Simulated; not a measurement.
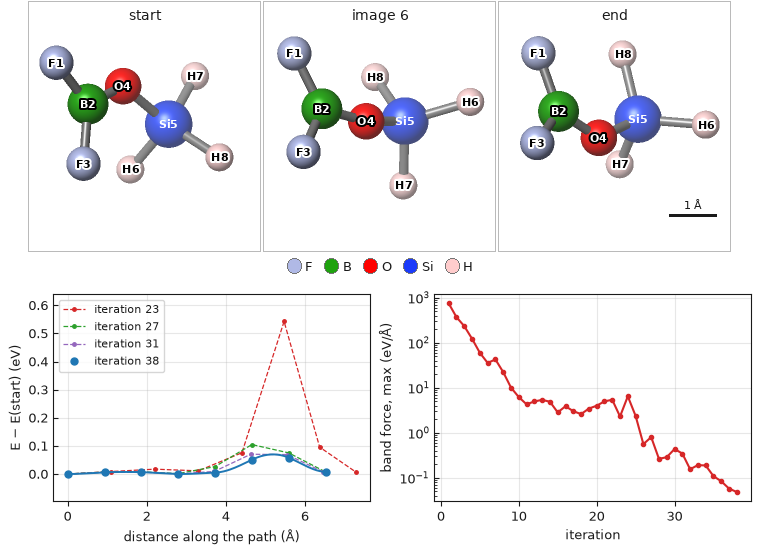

A search for the minimum-energy path of BSiH3OF2 by the nudged elastic band. Images are numbered from 0 (start) to 7 (end). The plot follows the band through its iterations. The picture is a ball-and-stick view, seen from a free direction.

Computed with an electronic-structure code, RKS B3LYP-D4/def2-SVP. Run with 6 movable images; no climbing image; force threshold 0.05 eV/Å; iteration limit 45; starting path through a guess of the saddle point.

Question: Did the band converge, and can the barrier be trusted?

Answer: The run is converged, with reservations. The band converged in 38 iterations. The largest component of the band force went from 750 to 0.049 eV/Å. No image climbed, so unless symmetry puts the highest image on the saddle point, the true maximum along this path can be higher. The first iteration put the highest image at 237.563 eV. Forward barrier 0.057 eV, backward barrier 0.050 eV, with image 6 at the top; the reaction energy is +0.007 eV.

The run took roughly 14 core-minutes on a shared host.
